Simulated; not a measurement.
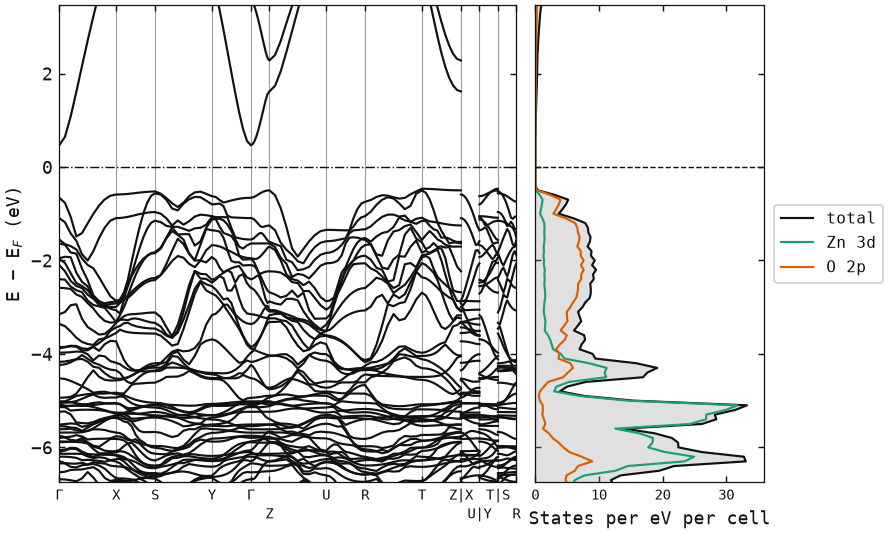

Band structure and density of states. Energies are counted from the Fermi level. The partial curves are projected on Löwdin-orthogonalised atomic shells.

System: BeZn₅O₆, space group Pmmm (No. 47), 12 atoms in the cell.

```yaml
crystal:
  lattice:
    - [2.95019, 0.00000, 0.00000]
    - [0.00000, 4.29331, 0.00000]
    - [0.00000, 0.00000, 9.04162]
  atoms:
    - { symbol: Be, position: [0.00000, 0.00000, 0.00000] }
    - { symbol: Zn, position: [0.00000, 0.00000, 0.67471] }
    - { symbol: Zn, position: [0.50000, 0.50000, 0.84127] }
    - { symbol: Zn, position: [0.50000, 0.50000, 0.15873] }
    - { symbol: Zn, position: [0.00000, 0.00000, 0.32529] }
    - { symbol: Zn, position: [0.50000, 0.50000, 0.50000] }
    - { symbol: O, position: [0.00000, 0.50000, 0.66960] }
    - { symbol: O, position: [0.50000, 0.00000, 0.85856] }
    - { symbol: O, position: [0.00000, 0.50000, 0.00000] }
    - { symbol: O, position: [0.50000, 0.00000, 0.14144] }
    - { symbol: O, position: [0.00000, 0.50000, 0.33040] }
    - { symbol: O, position: [0.50000, 0.00000, 0.50000] }
```

Level of theory: DFT PBE, scalar-relativistic, plane waves, PAW, no spin polarisation, 10×6×4 k mesh, 420 eV cutoff, Gaussian smearing of 0.02 eV.

> What does the band structure say about the gap?

The material is gapped. The gap along this path is 0.93 eV and indirect, from the valence-band top at T to the conduction-band bottom at Γ; the smallest direct gap is 1.12 eV, at Γ.

> How many bands meet at the valence-band top?

The top valence level at T is a single band, not degenerate (spin aside). The next level lies only 0.04 eV lower.

The structure is an invented one, so it need not be a known or stable phase.

The PBE single point behind this (12 atoms in its input) needed 4.2 min of wall time on one thread of Intel Xeon at 2.5 GHz (Skylake/Cascade Lake), with a peak memory of 1 GiB. The command was `dft run input.yaml --threads 1 --pin off --max-ram 2560MiB --backend cpu --events-out ev --progress --plain --runs-dir out`. The host was shared with other jobs. The program was a development build.
